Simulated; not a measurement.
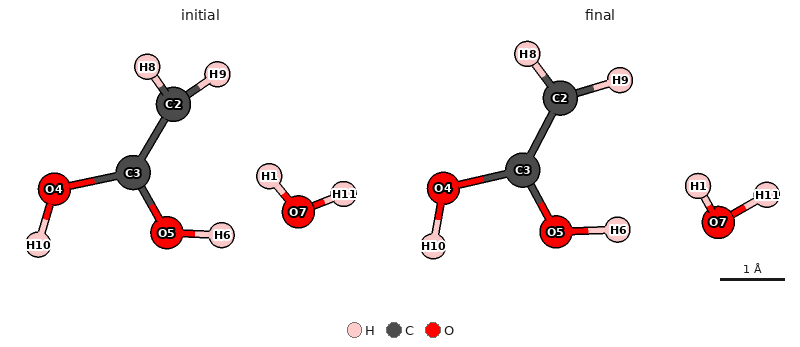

The structure of C2H6O3 (started from a transition state, displaced along its imaginary mode) before (left) and after (right) a relaxation, at one scale.

Style: ball-and-stick. Shown at a tilt.

The calculation used an electronic-structure code, RKS PBE0-D4/def2-TZVP. Settings: force threshold 0.005 eV/Å; at most 200 steps.

Question: Summarise the run.

Answer: After 15 accepted moves (18 points after the start) the energy has fallen by 252.9 kJ/mol. Largest force component: 19 eV/Å at the start, 0.0047 eV/Å at the end. The line search rejected the trial steps at points 5, 8, 11 of the run, counted from 0. The atom that moves furthest after the best rigid fit is H1 (0.54 Å). By element the largest moves are H 0.54 Å, O 0.43 Å, C 0.23 Å. Among the contacts that change: H1–O7 0.760 → 0.965 Å, O5–H6 0.899 → 0.979 Å, C2–H9 1.097 → 1.079 Å, O7–H11 0.977 → 0.960 Å. Among the angles between lasting bonds that change: H1–O7–H11 113.6° → 105.9°, C3–O5–H6 105.1° → 109.3°, C3–C2–H9 117.1° → 120.5°.

Time and hardware: the PBE0-D4/def2-TZVP run behind this (11 atoms in its input) took 60 s (wall time) on 4 threads of Intel Xeon Platinum 8259CL. The command was `dft run in.yaml --threads 4 --pin off --events-out ev --progress --plain --max-ram 9574MiB`. The host was shared, and the program was a development build.
